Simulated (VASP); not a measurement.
# States at the surface and inside: Mo(111)

A slab of 11 layers with Mo(111) faces, relaxed. Calculated in VASP with the PBE functional (a plane-wave cutoff of 320 eV and 9 × 9 × 1 k-points). The curves give the density of states an atom of a layer. Energies come in steps of 0.2 eV.

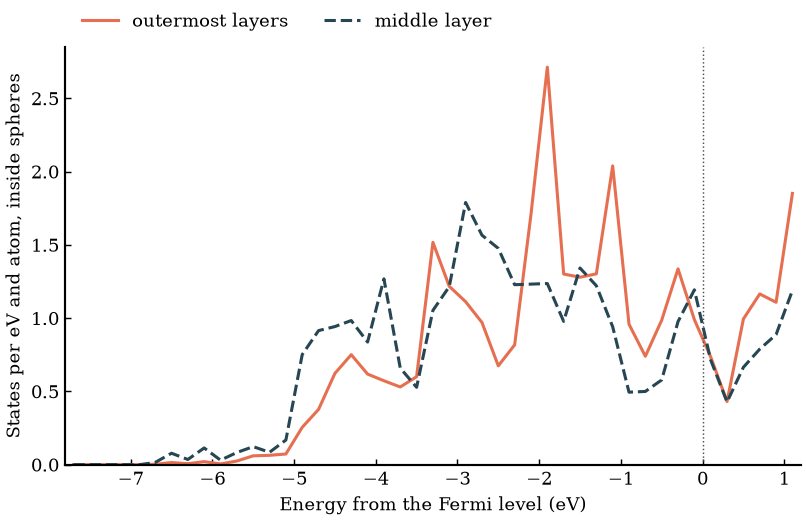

On average between −2 and 0 eV the outermost layers have 1.4 states per eV and atom, the middle layer 0.95. Between 0 and 1 eV the outermost layers have 0.89 states per eV and atom on average, the middle layer 0.70. Spin–orbit coupling isn't included.

Cost of the run (VASP, SCF, PBE, Mo, 11 atoms, k-mesh 9×9×1, cutoff 320 eV): 38 s of wall time on 4 MPI ranks of Intel Xeon 6975P-C (Granite Rapids), shared host.
